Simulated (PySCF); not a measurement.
```xyz
11
charge 0, multiplicity 1
C    -0.8046    0.0247    1.0945
C    -0.8467    0.1899   -0.2888
C    -0.0835   -0.5641   -1.2195
Al    1.2403    0.3059    0.1959
H    -1.3025    0.7468    1.7439
H    -0.5835   -0.9566    1.5291
H    -1.2322    1.1546   -0.6485
H    -0.1290   -0.2901   -2.2752
H     0.0944   -1.6268   -1.0140
H     1.7041    1.8055   -0.0157
H     2.0519   -0.8699    0.8774
```

What structure does this define?

It has 11 atoms: 3 carbon, 7 hydrogen and 1 aluminium (C₃H₇Al).

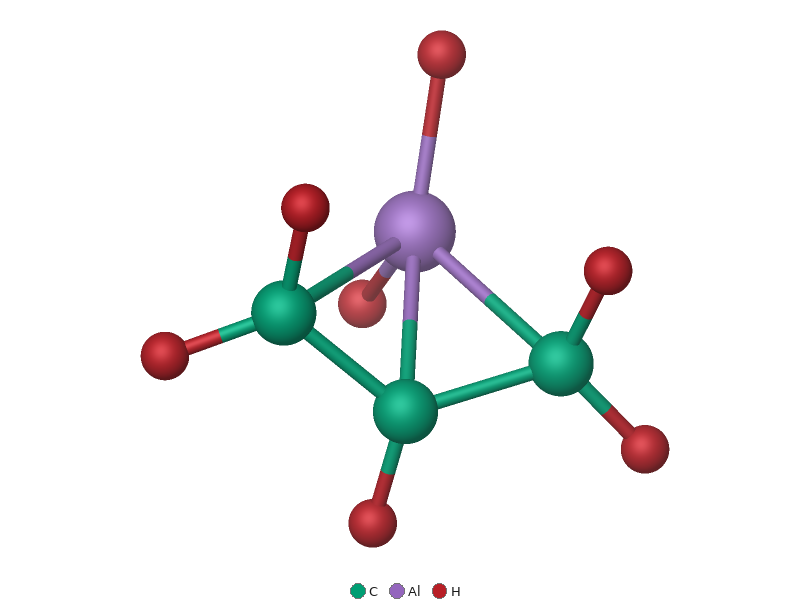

Figure made from data computed with PySCF.

Time and hardware: the TDDFT PBE0/def2-TZVP run behind this (11 atoms in its input) took 13 s of wall time on one thread of Intel Xeon Platinum 8488C, with a peak memory of 0.75 GiB. The host was shared with other jobs.
